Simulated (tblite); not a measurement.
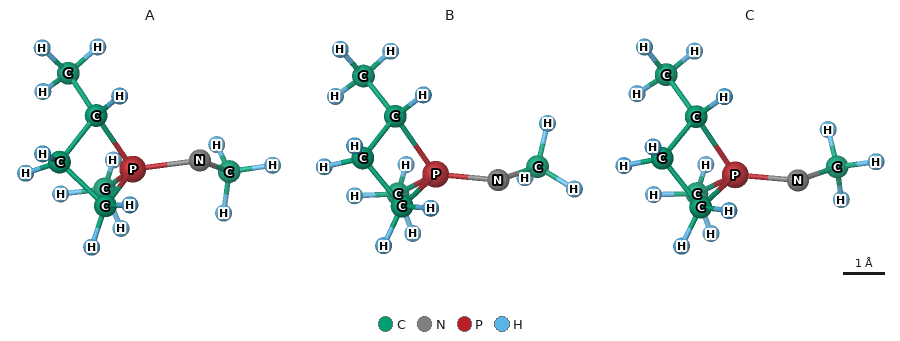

3 geometries from one relaxation of C6H14NP, in shuffled order. Style: ball-and-stick. Shown at a tilt.

Computed with GFN2-xTB geometry optimisation, gas phase (tblite). 

Q: Order the frames from highest to lowest energy.

A: A, C, B. They are steps 0, 107, 173, at +21.0 kcal/mol, +0.84 kcal/mol relative to the last. The atom that moves furthest after the best rigid fit is an H atom (1.28 Å). By element the largest moves are H 1.28 Å, N 0.51 Å, C 0.25 Å, P 0.16 Å. Near-neighbour distances that change, for instance: N–P 1.678 → 1.556 Å, C–P 1.794 → 1.899 Å, C–P 1.748 → 1.851 Å, C–P 1.783 → 1.838 Å. Among the angles between lasting bonds that change: C–N–P 113.8° → 128.2°, N–P–C 111.6° → 125.2°, C–P–C 113.3° → 104.9°. Groups turn about N–P by about 40°, C–N by about 20°. The energy falls by 21.0 kcal/mol in 173 geometry steps.
